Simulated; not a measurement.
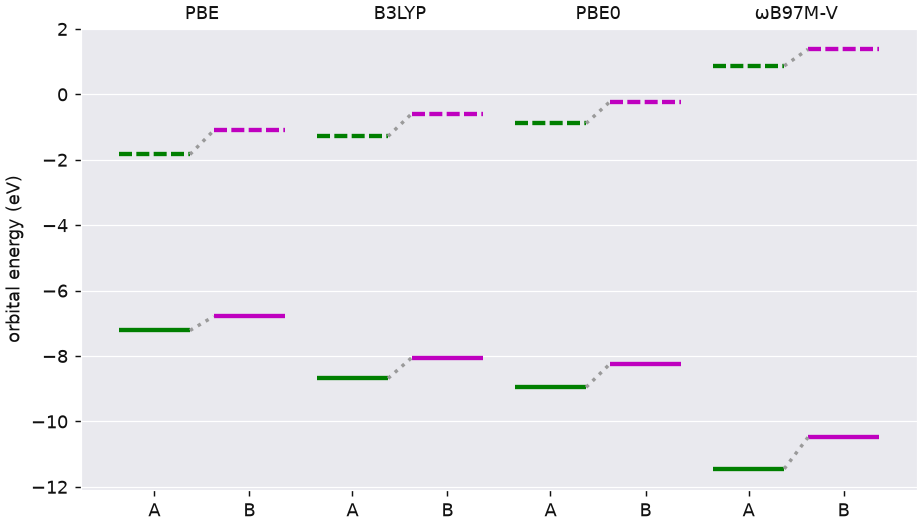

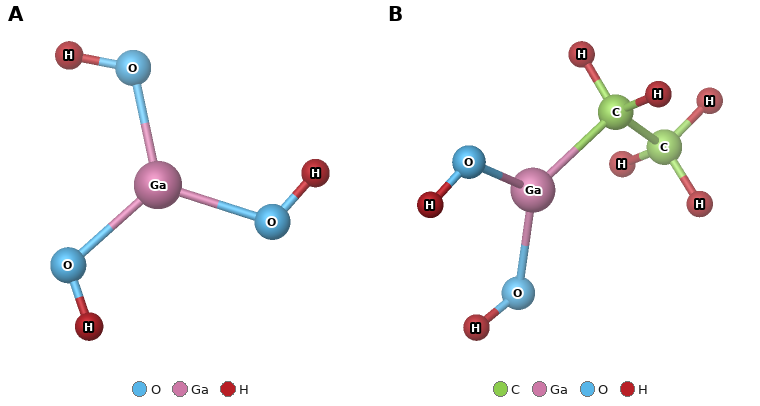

One change: A, GaH₃O₃ (SMILES [OH][Ga]([OH])[OH]), becomes B, C₂H₇GaO₂ (SMILES C[CH2][Ga]([OH])[OH]). OH on Ga is replaced by C₂H₅. HOMO (solid) and LUMO (dashed) computed in def2-TZVPP at PBE0-D4/def2-TZVP geometries, both minima by their frequencies, gas phase. Empty levels above zero depend strongly on the basis.

Q: What does the change do to HOMO and LUMO?

A: PBE: the HOMO rises by 0.43 eV, the LUMO rises by 0.73 eV, and the separation goes from 5.38 to 5.68 eV. B3LYP: the HOMO rises by 0.63 eV, the LUMO rises by 0.69 eV, and the separation goes from 7.40 to 7.46 eV. PBE0: the HOMO rises by 0.71 eV, the LUMO rises by 0.66 eV, and the separation goes from 8.07 to 8.02 eV. ωB97M-V: the HOMO rises by 0.97 eV, the LUMO rises by 0.51 eV, and the separation goes from 12.32 to 11.86 eV.

Q: Do the functionals agree on the effect?

A: They agree on the direction for both levels; the HOMO shift lies between 0.43 and 0.97 eV and the LUMO shift between 0.51 and 0.73 eV, while the separations themselves differ by up to 6.9 eV between functionals.

Note: one conformer of each flexible molecule.
